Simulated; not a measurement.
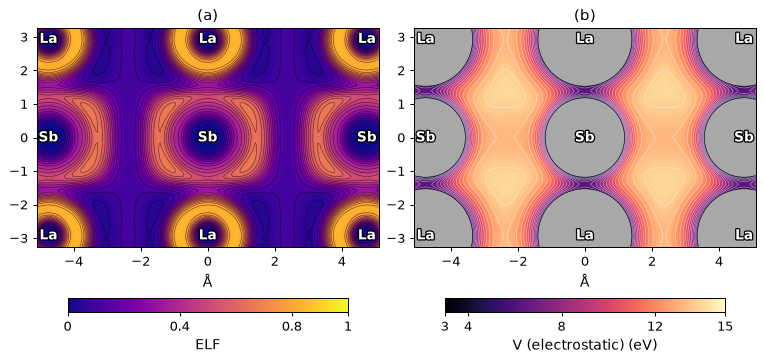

Figure 1: LaSb. (a) ELF; (b) electrostatic potential energy of an electron on the (100) plane of the conventional cell. Grey discs cover the atomic cores in the potential map.

Space group I4/mmm; a generated structure, not necessarily the stable one; built by placing these elements on a known structure type; computed pressure about 7 GPa in this cell.

The calculation used an electronic-structure code, DFT PBE, scalar-relativistic, plane waves, PAW.

Core electrons are frozen (PAW), and the valence fields are smoothed inside the atomic spheres.

```
La Sb
1.0
     3.35750   -3.35750    0.00000
     3.35750    3.35750    0.00000
     0.00000    0.00000    5.85817
La Sb
2 2
Direct
  0.50000 0.50000 0.00000
  0.00000 0.00000 0.50000
  0.00000 0.00000 0.00000
  0.50000 0.50000 0.50000
```

Read the bonding off the picture.

- The plane passes through La and Sb nuclei.
- La–Sb (2.93 Å): the ELF peaks at about 0.50 in the valence shell of Sb, 1.2 Å from its nucleus, and is about 0.35 at the midpoint.
- The features right at La lie inside the PAW spheres, where the map follows smoothed inner orbitals and isn't to be read closely.
- Outside the cores the potential energy rises away from the atoms and is highest about 2.8 Å from the nearest atoms; its zero is arbitrary.

Metal or insulator at this level of theory?

It is metallic or semimetallic at this level of theory: no gap opens.

Run time: the PBE single point behind this (2 atoms in its input) needed 10 s on 2 threads of Arm Neoverse V1, with a peak memory of 0.52 GiB. Command: `dft run input.yaml --threads 2 --pin off --max-ram 5120MiB --backend cpu --events-out ev --progress --plain --runs-dir out`. The host was shared, so the time is rough. The program was a development build.
